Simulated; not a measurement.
# AlGa2: a trial structure relaxed, part 2 of 2

Aim: relax AlGa2 from this start, Hg2Rh type (P4/mmm, No. 123), and see where it ends.

DFT PBE, scalar-relativistic, plane waves, PAW. Earlier steps stand in the parts before.

### Step 4. Relaxing cell and atoms

The input, input.yaml:

```yaml
crystal:
  lattice:
    - [4.5611766472, 0.0, 0.0]
    - [0.0, 4.5611766472, 0.0]
    - [0.0, 0.0, 2.9541421394]
  atoms:
    - { symbol: Al, position: [0.0, 0.0, 0.0] }
    - { symbol: Ga, position: [0.0, 0.5, 0.5] }
    - { symbol: Ga, position: [0.5, 0.0, 0.5] }
basis:
  ecutwfc: 420
kpoints:
  mp_grid: { grid: [10, 10, 16] }
hamiltonian:
  xc: pbe
scf:
  occupations: { method: gaussian, width: 0.1 }
output:
  forces: true
  stress: true
  eigenvalues: true
relax:
  adjacent_minimum: "off"
  f_tol: 0.01
  max_steps: 80
  cell: { stress_tol: 0.05 }
```

Command:

```bash
> dft run input.yaml --threads 1 --pin off --max-ram 2560MiB --backend cpu --events-out ev --progress --plain --runs-dir out
```

Log:

```text
Warning: RAYON_NUM_THREADS=1 ignored (pool sized by the plan → 1); use --threads N
Engine: dft, aarch64-unknown-linux-gnu
Pseudopotentials: kind: paw
Pseudopotential: Al, paw, valence charge 3, recommended cutoff 420 eV (normal), Al.paw
Pseudopotential: Ga, paw, valence charge 13, recommended cutoff 420 eV (normal), Ga.paw
Functional definition: PBE
  parameter kappa = 0.804
  parameter beta = 0.06672455060314922
  exchange = pbe_x(kappa = kappa, mu = beta*pi^2/3)
  correlation = pbe_c(beta = beta)
Crystal: 3 atoms, lattice volume = 61.459 Å³
Basis set: ecut = 420 eV, 1177 PW (Γ), exchange–correlation on 64×64×40 points (8 copies of the dense FFT grid, shifted against one another)
Bands: 19, of which v1, the nominal top of the filled ones, is band 15 counted from 1 (14 counted from 0)
Symmetry: 16 space group operations
Space group: P4/mmm (ITA 123), of the structure as read, at distance tolerance 3.9e-5 Å
k-points: 189 of 1600
Non-local potential: Al, projectors of the file, l = 0: 2, l = 1: 2, l = 2: 1
Non-local potential: Ga, projectors of the file, l = 0: 2, l = 1: 2, l = 2: 3, l = 3: 1
PAW form: soft (Blöchl's): semilocal exchange-correlation on the pseudo side does not see the compensation charge
PAW one-centre angular grid: Al, 110 points (default); XC on 64 Gauss nodes
PAW one-centre angular grid: Ga, 590 points (default); XC on 64 Gauss nodes
Initial density: superposition of atomic densities (neutral atoms: chi_scale 0, normalization atom), corrected by the library's trained network
Initial wavefunctions: pseudopotential atomic-orbital guess
Functional: x = pbe(κ = 0.804, μ = 0.2195149727645171), c = pbe(β = 0.06672455060314922)
SCF iter   1: F=—  HF=-8103.120762 eV  |F-HF|=—  |Δ(HF+E_count)|=         —  Δρ=2.54e-3  dr2=5.25e-3  ethr=1.77e-3  ⟨swp⟩=5.4  Hψ=17225  notcnv=0
preconditioner: auto → LDOS  [metal: Δε(μ)=0.008 eV  Ē_g=14.899 eV  σ=0.100 eV  W_gap=0.04  n_scr=10 (ndim 8)  ℏωp=25.5 eV  f_vac=0.013  D(μ)=1.33/eV (n_scr^D=8)  β→1.0]
SCF iter   2: F=—  HF=-8103.119257 eV  |F-HF|=—  |Δ(HF+E_count)|=   1.51e-3  Δρ=1.58e-3  dr2=8.17e-4  ethr=1.81e-5  ⟨swp⟩=2.0  Hψ=7549  notcnv=0
preconditioner: auto → Kerker (q_TF=auto, 2.407 Å⁻¹)  [metal: Δε(μ)=0.005 eV  Ē_g=14.853 eV  σ=0.100 eV  W_gap=0.03  n_scr=10 (ndim 8)  ℏωp=25.5 eV  f_vac=0.010  D(μ)=1.36/eV (n_scr^D=8)  β→0.5]
SCF iter   3: F=—  HF=-8103.118791 eV  |F-HF|=—  |Δ(HF+E_count)|=   4.66e-4  Δρ=4.02e-4  dr2=1.58e-4  ethr=2.82e-6  ⟨swp⟩=2.0  Hψ=6283  notcnv=0
SCF iter   4: F=—  HF=-8103.118742 eV  |F-HF|=—  |Δ(HF+E_count)|=   4.83e-5  Δρ=1.72e-4  dr2=3.33e-5  ethr=5.46e-7  ⟨swp⟩=2.0  Hψ=5938  notcnv=0
SCF iter   5: F=—  HF=-8103.118798 eV  |F-HF|=—  |Δ(HF+E_count)|=   5.60e-5  Δρ=4.11e-5  dr2=1.76e-6  ethr=1.15e-7  ⟨swp⟩=2.0  Hψ=6246  notcnv=0
SCF iter   6: F=—  HF=-8103.118799 eV  |F-HF|=—  |Δ(HF+E_count)|=   5.84e-7  Δρ=1.06e-5  dr2=1.17e-7  ethr=6.07e-9  ⟨swp⟩=2.0  Hψ=4366  notcnv=0
SCF iter   7: F=-8103.118799 eV  HF=-8103.118799 eV  |F-HF|=5.74e-9  |Δ(HF+E_count)|=   4.81e-9  Δρ=4.16e-6  dr2=8.90e-9  ethr=3.45e-10  ⟨swp⟩=5.5  Hψ=14654  notcnv=0
SCF 1 converged in 7 iterations: F = -8103.118799 eV  dr2 = 8.90e-9
relax step   1: F+E_penalty+E_count = -8103.11879896 eV  Δ(F+E_penalty+E_count) = +0.000e0 eV  max|allowed force component| = 1.874e-29 eV/Å  Δτ_max = 0.0000 Å  P = +0.043 GPa  Ω = 61.459 Å³  (7 SCF iters, dr2 threshold 1.00e-7 eV, accepted)
Crystal: 3 atoms, lattice volume = 61.458 Å³
Basis set: ecut = 420 eV, 1185 PW (Γ), exchange–correlation on 64×64×40 points (8 copies of the dense FFT grid, shifted against one another)
Initial density: handed on by an earlier stage of this run
Initial wavefunctions: those handed on with the density
iter 1 solved again at ethr=7.01e-7 eV; its pass at ethr=3.10e-3 eV (dr2=2.03e-4 eV) is discarded
SCF iter   1: F=—  HF=-8103.121951 eV  |F-HF|=—  |Δ(HF+E_count)|=         —  Δρ=4.26e-4  dr2=1.82e-4  ethr=7.01e-7  ⟨swp⟩=2.2  Hψ=21229  notcnv=0
preconditioner: auto → Kerker (q_TF=auto, 2.407 Å⁻¹)  [metal: Δε(μ)=0.010 eV  Ē_g=14.885 eV  σ=0.100 eV  W_gap=0.05  n_scr=10 (ndim 8)  ℏωp=25.5 eV  f_vac=0.008  D(μ)=1.31/eV (n_scr^D=8)]
SCF iter   2: F=—  HF=-8103.121978 eV  |F-HF|=—  |Δ(HF+E_count)|=   2.75e-5  Δρ=2.85e-4  dr2=8.50e-5  ethr=6.27e-7  ⟨swp⟩=1.0  Hψ=3591  notcnv=0
SCF iter   3: F=—  HF=-8103.121961 eV  |F-HF|=—  |Δ(HF+E_count)|=   1.72e-5  Δρ=3.13e-5  dr2=8.85e-7  ethr=2.93e-7  ⟨swp⟩=2.0  Hψ=4238  notcnv=0
SCF iter   4: F=—  HF=-8103.121961 eV  |F-HF|=—  |Δ(HF+E_count)|=   1.66e-7  Δρ=2.21e-5  dr2=2.57e-7  ethr=1.03e-9  ⟨swp⟩=5.5  Hψ=16896  notcnv=0
SCF iter   5: F=-8103.121961 eV  HF=-8103.121961 eV  |F-HF|=7.75e-9  |Δ(HF+E_count)|=   1.83e-7  Δρ=7.98e-6  dr2=7.98e-8  ethr=8.86e-10  ⟨swp⟩=4.8  Hψ=14901  notcnv=0
SCF 2 converged in 5 iterations: F = -8103.121961 eV  dr2 = 7.98e-8
relax step   2: F+E_penalty+E_count = -8103.12196093 eV  Δ(F+E_penalty+E_count) = -3.162e-3 eV  max|allowed force component| = 1.519e-29 eV/Å  Δτ_max = 0.0000 Å  P = -0.040 GPa  Ω = 61.458 Å³  energy of the carried Pulay correction = -7.267e-6 eV  (5 SCF iters, dr2 threshold 3.00e-7 eV, accepted)
Crystal: 3 atoms, lattice volume = 60.926 Å³
Basis set: ecut = 420 eV, 1203 PW (Γ), exchange–correlation on 64×64×40 points (8 copies of the dense FFT grid, shifted against one another)
iter 1 solved again at ethr=3.98e-6 eV; its pass at ethr=3.10e-3 eV (dr2=1.15e-3 eV) is discarded
SCF iter   1: F=—  HF=-8103.121927 eV  |F-HF|=—  |Δ(HF+E_count)|=         —  Δρ=1.22e-3  dr2=1.18e-3  ethr=3.98e-6  ⟨swp⟩=2.1  Hψ=24009  notcnv=0
preconditioner: auto → Kerker (q_TF=auto, 2.411 Å⁻¹)  [metal: Δε(μ)=0.034 eV  Ē_g=14.883 eV  σ=0.100 eV  W_gap=0.19  n_scr=10 (ndim 8)  ℏωp=25.6 eV  f_vac=0.007  D(μ)=1.34/eV (n_scr^D=8)]
SCF iter   2: F=—  HF=-8103.121846 eV  |F-HF|=—  |Δ(HF+E_count)|=   8.17e-5  Δρ=8.18e-4  dr2=5.68e-4  ethr=3.98e-6  ⟨swp⟩=1.0  Hψ=3591  notcnv=0
SCF iter   3: F=—  HF=-8103.121785 eV  |F-HF|=—  |Δ(HF+E_count)|=   6.02e-5  Δρ=1.43e-4  dr2=1.07e-5  ethr=1.96e-6  ⟨swp⟩=2.1  Hψ=4582  notcnv=0
SCF iter   4: F=—  HF=-8103.121799 eV  |F-HF|=—  |Δ(HF+E_count)|=   1.40e-5  Δρ=7.60e-5  dr2=2.43e-6  ethr=3.69e-8  ⟨swp⟩=2.0  Hψ=6349  notcnv=0
SCF iter   5: F=—  HF=-8103.121801 eV  |F-HF|=—  |Δ(HF+E_count)|=   1.52e-6  Δρ=1.85e-5  dr2=3.47e-7  ethr=8.39e-9  ⟨swp⟩=2.9  Hψ=6471  notcnv=0
SCF iter   6: F=-8103.121801 eV  HF=-8103.121801 eV  |F-HF|=1.62e-8  |Δ(HF+E_count)|=   1.40e-7  Δρ=6.01e-6  dr2=2.86e-8  ethr=1.03e-9  ⟨swp⟩=5.2  Hψ=16160  notcnv=0
SCF 3 converged in 6 iterations: F = -8103.121801 eV  dr2 = 2.86e-8
relax step   3: F+E_penalty+E_count = -8103.12180105 eV  Δ(F+E_penalty+E_count) = +1.599e-4 eV  max|allowed force component| = 1.735e-29 eV/Å  Δτ_max = 0.0000 Å  P = +0.269 GPa  Ω = 60.926 Å³  energy of the carried Pulay correction = +1.140e-4 eV  (6 SCF iters, dr2 threshold 3.00e-7 eV, rejected (line search))
Crystal: 3 atoms, lattice volume = 61.388 Å³
Basis set: ecut = 420 eV, 1195 PW (Γ), exchange–correlation on 64×64×40 points (8 copies of the dense FFT grid, shifted against one another)
iter 1 solved again at ethr=1.41e-6 eV; its pass at ethr=3.10e-3 eV (dr2=4.08e-4 eV) is discarded
SCF iter   1: F=—  HF=-8103.124026 eV  |F-HF|=—  |Δ(HF+E_count)|=         —  Δρ=6.69e-4  dr2=3.35e-4  ethr=1.41e-6  ⟨swp⟩=2.0  Hψ=22654  notcnv=0
preconditioner: auto → Kerker (q_TF=auto, 2.408 Å⁻¹)  [metal: Δε(μ)=0.008 eV  Ē_g=14.879 eV  σ=0.100 eV  W_gap=0.05  n_scr=10 (ndim 8)  ℏωp=25.5 eV  f_vac=0.009  D(μ)=1.31/eV (n_scr^D=4)]
SCF iter   2: F=—  HF=-8103.124003 eV  |F-HF|=—  |Δ(HF+E_count)|=   2.23e-5  Δρ=4.44e-4  dr2=1.57e-4  ethr=1.16e-6  ⟨swp⟩=1.0  Hψ=3591  notcnv=0
SCF iter   3: F=—  HF=-8103.123999 eV  |F-HF|=—  |Δ(HF+E_count)|=   4.38e-6  Δρ=1.36e-4  dr2=9.12e-6  ethr=5.41e-7  ⟨swp⟩=2.4  Hψ=6259  notcnv=0
SCF iter   4: F=—  HF=-8103.124028 eV  |F-HF|=—  |Δ(HF+E_count)|=   2.90e-5  Δρ=4.19e-5  dr2=8.22e-7  ethr=3.15e-8  ⟨swp⟩=2.0  Hψ=6349  notcnv=0
SCF iter   5: F=—  HF=-8103.124027 eV  |F-HF|=—  |Δ(HF+E_count)|=   7.54e-7  Δρ=9.00e-6  dr2=7.81e-8  ethr=2.83e-9  ⟨swp⟩=2.0  Hψ=4406  notcnv=0
SCF iter   6: F=—  HF=-8103.124027 eV  |F-HF|=—  |Δ(HF+E_count)|=   4.66e-8  Δρ=3.59e-6  dr2=9.66e-9  ethr=2.69e-10  ⟨swp⟩=2.1  Hψ=4529  notcnv=0
SCF iter   7: F=—  HF=-8103.124027 eV  |F-HF|=—  |Δ(HF+E_count)|=   7.99e-9  Δρ=7.05e-7  dr2=3.65e-10  ethr=3.33e-11  ⟨swp⟩=2.6  Hψ=6283  notcnv=0
SCF iter   8: F=—  HF=-8103.124027 eV  |F-HF|=—  |Δ(HF+E_count)|=  3.11e-10  Δρ=2.44e-7  dr2=4.27e-11  ethr=1.26e-12  ⟨swp⟩=2.0  Hψ=6323  notcnv=0
SCF iter   9: F=-8103.124027 eV  HF=-8103.124027 eV  |F-HF|=1.82e-12  |Δ(HF+E_count)|=  3.55e-11  Δρ=6.24e-8  dr2=4.66e-12  ethr=1.00e-12  ⟨swp⟩=5.6  Hψ=15530  notcnv=0
SCF 4 converged in 9 iterations: F = -8103.124027 eV  dr2 = 4.66e-12
relax step   4: F+E_penalty+E_count = -8103.12402721 eV  Δ(F+E_penalty+E_count) = -2.066e-3 eV  max|allowed force component| = 1.716e-29 eV/Å  Δτ_max = 0.0000 Å  P = -0.055 GPa  Ω = 61.388 Å³  energy of the carried Pulay correction = +4.272e-7 eV  (9 SCF iters, accepted)
Crystal: 3 atoms, lattice volume = 61.315 Å³
iter 1 solved again at ethr=1.72e-8 eV; its pass at ethr=3.10e-3 eV (dr2=5.00e-6 eV) is discarded
SCF iter   1: F=—  HF=-8103.124092 eV  |F-HF|=—  |Δ(HF+E_count)|=         —  Δρ=8.91e-5  dr2=5.06e-6  ethr=1.72e-8  ⟨swp⟩=3.1  Hψ=21995  notcnv=0
preconditioner: auto → Kerker (q_TF=auto, 2.408 Å⁻¹)  [metal: Δε(μ)=0.006 eV  Ē_g=14.875 eV  σ=0.100 eV  W_gap=0.03  n_scr=10 (ndim 8)  ℏωp=25.5 eV  f_vac=0.009  D(μ)=1.28/eV (n_scr^D=4)]
SCF iter   2: F=—  HF=-8103.124128 eV  |F-HF|=—  |Δ(HF+E_count)|=   3.54e-5  Δρ=5.90e-5  dr2=2.32e-6  ethr=1.72e-8  ⟨swp⟩=1.0  Hψ=3691  notcnv=0
SCF iter   3: F=—  HF=-8103.124128 eV  |F-HF|=—  |Δ(HF+E_count)|=   2.03e-7  Δρ=2.08e-5  dr2=2.05e-7  ethr=7.99e-9  ⟨swp⟩=2.1  Hψ=6204  notcnv=0
SCF iter   4: F=-8103.124128 eV  HF=-8103.124128 eV  |F-HF|=1.15e-8  |Δ(HF+E_count)|=   1.93e-7  Δρ=5.43e-6  dr2=1.71e-8  ethr=7.55e-11  ⟨swp⟩=3.1  Hψ=16210  notcnv=0
SCF 5 converged in 4 iterations: F = -8103.124128 eV  dr2 = 1.71e-8
relax step   5: F+E_penalty+E_count = -8103.12412769 eV  Δ(F+E_penalty+E_count) = -1.005e-4 eV  max|allowed force component| = 8.612e-30 eV/Å  Δτ_max = 0.0000 Å  P = -0.006 GPa  Ω = 61.315 Å³  energy of the carried Pulay correction = +1.859e-5 eV  (4 SCF iters, dr2 threshold 2.19e-8 eV, accepted)
Basis set: ecut = 420 eV, 1195 PW (Γ), exchange–correlation on 64×64×48 points (8 copies of the dense FFT grid, shifted against one another)
Initial wavefunctions: pseudopotential atomic-orbital guess (no wavefunctions were taken with the density)
iter 1 solved again at ethr=3.50e-7 eV; its pass at ethr=3.10e-3 eV (dr2=1.01e-4 eV) is discarded
SCF iter   1: F=—  HF=-8103.123181 eV  |F-HF|=—  |Δ(HF+E_count)|=         —  Δρ=3.90e-4  dr2=2.17e-6  ethr=3.50e-7  ⟨swp⟩=2.3  Hψ=25209  notcnv=0
preconditioner: auto → Kerker (q_TF=auto, 2.408 Å⁻¹)  [metal: Δε(μ)=0.007 eV  Ē_g=14.876 eV  σ=0.100 eV  W_gap=0.04  n_scr=10 (ndim 8)  ℏωp=25.5 eV  f_vac=0.008  D(μ)=1.28/eV (n_scr^D=4)]
SCF iter   2: F=—  HF=-8103.123893 eV  |F-HF|=—  |Δ(HF+E_count)|=   7.12e-4  Δρ=1.97e-4  dr2=5.17e-7  ethr=7.47e-9  ⟨swp⟩=2.0  Hψ=4327  notcnv=0
SCF iter   3: F=—  HF=-8103.124121 eV  |F-HF|=—  |Δ(HF+E_count)|=   2.28e-4  Δρ=6.98e-6  dr2=2.19e-9  ethr=1.78e-9  ⟨swp⟩=2.0  Hψ=4123  notcnv=0
SCF iter   4: F=—  HF=-8103.124121 eV  |F-HF|=—  |Δ(HF+E_count)|=   2.58e-7  Δρ=1.44e-6  dr2=1.00e-9  ethr=7.55e-12  ⟨swp⟩=2.0  Hψ=6354  notcnv=0
SCF iter   5: F=—  HF=-8103.124121 eV  |F-HF|=—  |Δ(HF+E_count)|=   1.44e-9  Δρ=5.43e-7  dr2=2.94e-10  ethr=3.45e-12  ⟨swp⟩=2.0  Hψ=5489  notcnv=0
SCF iter   6: F=-8103.124121 eV  HF=-8103.124121 eV  |F-HF|=9.09e-13  |Δ(HF+E_count)|=  7.55e-11  Δρ=1.33e-7  dr2=2.60e-11  ethr=1.00e-12  ⟨swp⟩=4.0  Hψ=17642  notcnv=0
SCF 6 converged in 6 iterations: F = -8103.124121 eV  dr2 = 2.60e-11
relax step   6: F+E_penalty+E_count = -8103.12412137 eV  Δ(F+E_penalty+E_count) = +6.325e-6 eV  max|allowed force component| = 9.401e-30 eV/Å  Δτ_max = 0.0000 Å  P = -0.006 GPa  Ω = 61.315 Å³  stress off target by 2.52e-2 GPa  SCF on the basis re-selected at this cell (its energy is not comparable with the rows above)  (6 SCF iters)
basis re-selected at this cell: Δ(F+E_penalty+E_count) = +6.325e-6 eV, ΔP = -0.000 GPa vs the last step (what re-selecting the basis moved, of the pressure what is left beyond the Pulay correction that the steps carried, after the strain that the cell walked since its last selection, with what the two solves' SCF thresholds leave and, on support functions, any second-order correction that the steps lacked; it is no measure of the basis error at this ecutwfc). The dense FFT grid was sized anew with the basis: this SCF ran on 32×32×24 points, the steps before it on 32×32×20, so part of this shift can come from that change (see relax.cell in the input reference). This SCF's stress stands 2.52e-2 GPa from its target on what of the cell is left free (relax.cell.stress_tol is 5.00e-2 GPa) and its largest allowed force component is 9.40e-30 eV/Å (relax.f_tol is 1.00e-2 eV/Å): within both
SCF converged after 6 iterations
Free energy (F): -8103.124121 eV
Harris-Foulkes:  -8103.124121 eV  (|F-HF|=9.09e-13)
Internal energy: -8103.117743 eV  (E = F + TS)
E sigma→0 (E₀):  -8103.120932 eV
Entropy (-TS):   -0.006378 eV (-2.126 meV/atom)
Fermi energy:    7.628783 eV
--- Per-component energies (eV) ---
  E_band       = -114.997833
  E_kinetic    = 251.702539
  E_local      = -4139.045432  (includes V_loc(G=0)·N_el)
  E_nonlocal   = 854.408104
  E_hartree    = 1938.574404
  E_xc         = -177.946518
  E_vxc        = -144.527991  (∫ρ·V_xc dr)
  E_paw        = -4438.227613  (= ΣΔE_a)
  E_vpaw       = -814.683686  (= ΣTr[D̂ρ^β])
  E_aug_tail   = -0.000236  (compensation charges beyond the density's cutoff)
  E_ewald      = -2392.582992
  E_smearing   = -0.006378  (= −TS)
  E_closure    = -0.000000  (closes the sum)
  Σ components = -8103.124121   (vs F -8103.124121, Δ=0.00e0)
--- Forces (eV/Å), atoms counted from 1 ---
  atom   1  Al     0.00000000    -0.00000000     0.00000000
  atom   2  Ga     0.00000000     0.00000000     0.00000000
  atom   3  Ga    -0.00000000     0.00000000     0.00000000
  max |Σ_I F_I| component: 1.16e-29 eV/Å
--- Stress (GPa, compression-positive) ---
       -0.021859       0.000000       0.000000
        0.000000      -0.021859       0.000000
        0.000000       0.000000       0.025157
  P = ⅓ Tr σ = -0.0062 GPa (-0.062 kbar)
--- Band table (eV; the first three rows and the last of 189) ---
  k-point 0: bands = ["-7.3338", "-7.3260", "-7.3156", "-7.2709", "-7.1796", "-7.1796", "-7.1615", "-7.1382", "-7.1382", "-7.0938", "-2.9856", "3.1099", "4.4765", "4.4765", "7.1997", "11.6989", "11.6989", "12.0674", "13.8343"]
  k-point 1: bands = ["-7.3285", "-7.3228", "-7.3149", "-7.2628", "-7.1839", "-7.1839", "-7.1609", "-7.1410", "-7.1410", "-7.0936", "-2.9230", "3.1697", "4.5424", "4.5424", "7.2566", "11.1071", "11.7585", "11.7585", "13.8922"]
  k-point 2: bands = ["-7.3220", "-7.3128", "-7.3050", "-7.2400", "-7.1964", "-7.1964", "-7.1589", "-7.1491", "-7.1491", "-7.0930", "-2.7348", "3.3500", "4.7389", "4.7389", "7.4249", "9.5192", "11.9337", "11.9337", "14.0659"]
  k-point 188: bands = ["-7.3449", "-7.2752", "-7.2359", "-7.2359", "-7.2190", "-7.2060", "-7.2060", "-7.1970", "-7.0582", "-7.0582", "3.2582", "3.6445", "3.6445", "4.8645", "4.8645", "5.1807", "7.3224", "10.6937", "15.8834"]
--- Relaxed structure (5 steps of the walk, 4 accepted, 1 SCFs on fresh bases) ---
  F+E_penalty+E_count = -8103.12412137 eV   max|allowed force component| = 9.401e-30 eV/Å   (the final SCF, on the basis selected at the relaxed cell)
  cell:  # Å, volume = 61.3151 Å³
    - [4.501545608567565, -5.56496361437442e-35, 0.0]
    - [-5.56496361437442e-35, 4.501545608567565, 0.0]
    - [0.0, 0.0, 3.025828871788121]
  atoms:
    - { symbol: Al, position: [-1.1021711930632481e-36, -1.0995940195798577e-37, 0.0] }
    - { symbol: Ga, position: [1.8254978840681227e-36, 0.5, 0.5] }
    - { symbol: Ga, position: [0.5, -1.09959401957986e-37, 0.5] }
```

It took 84 s on 1 thread of Arm Neoverse V1, shared host; peak memory 0.47 GiB.

Relaxation path:

```csv
step,energy from step 1 (eV/cell),largest force component (eV/Å),pressure (GPa),volume (Å³)
1,0.0000,0.0000,0.04,61.46
2,-0.0032,0.0000,-0.04,61.46
3,-0.0030,0.0000,0.27,60.93
4,-0.0052,0.0000,-0.06,61.39
5,-0.0053,0.0000,-0.01,61.32
6,-0.0053,0.0000,-0.01,61.32
```

Step 1 is the start. Step 6 repeats the geometry before it on a plane-wave basis chosen anew for that cell, so its energy need not be comparable with the rows above. Step 3 was tried and not accepted.

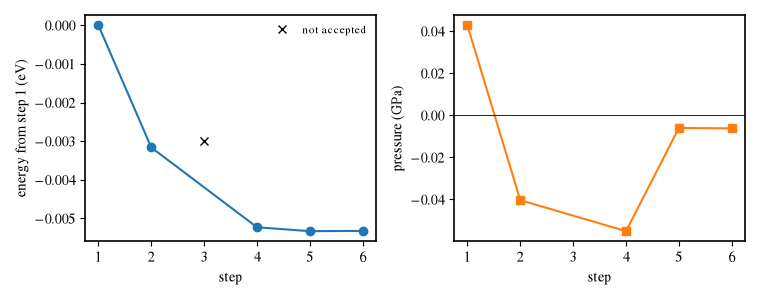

Energy and pressure along the relaxation.

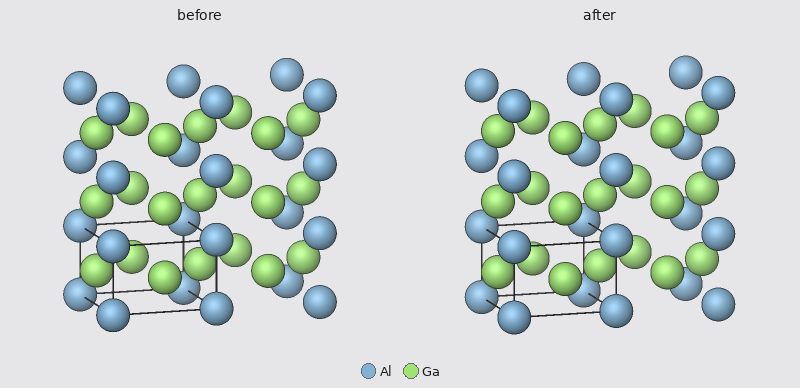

The structure before (left) and after (right) the relaxation, drawn at the same scale. The change is too small to see at this scale.

|  | before | after | change |
| --- | --- | --- | --- |
| a (Å) | 4.561 | 4.502 | -1.3 % |
| b (Å) | 4.561 | 4.502 | -1.3 % |
| c (Å) | 2.954 | 3.026 | +2.4 % |
| volume (Å³/atom) | 20.49 | 20.44 | -0.2 % |
| shortest distance (Å) | 2.717 | 2.712 | -0.2 % |
| space group (0.01 Å) | P4/mmm | P4/mmm | same |

The run keeps the 16 symmetry operations of the start, so it could not have lowered the symmetry.

### Step 5. Results

This closing draws on all 2 parts. Changes of volume or cell count from the first structure of part 1.

Formation energies count from the elements, computed with the same settings in runs not shown here.

| quantity | value |
| --- | --- |
| cell | a = 4.502 Å, b = 4.502 Å, c = 3.026 Å, α = 90.00°, β = 90.00°, γ = 90.00° |
| space group | P4/mmm (No. 123) |
| volume | 20.44 Å³/atom |
| gap on the mesh | none (metal) |
| formation energy from the elements | +0.141 eV/atom |

The space group stayed P4/mmm, and from the first guess the volume went from 16.44 to 20.44 Å³/atom. The formation energy of +0.14 eV/atom is positive, so the elements lie lower than this structure; another structure of the compound can lie lower.
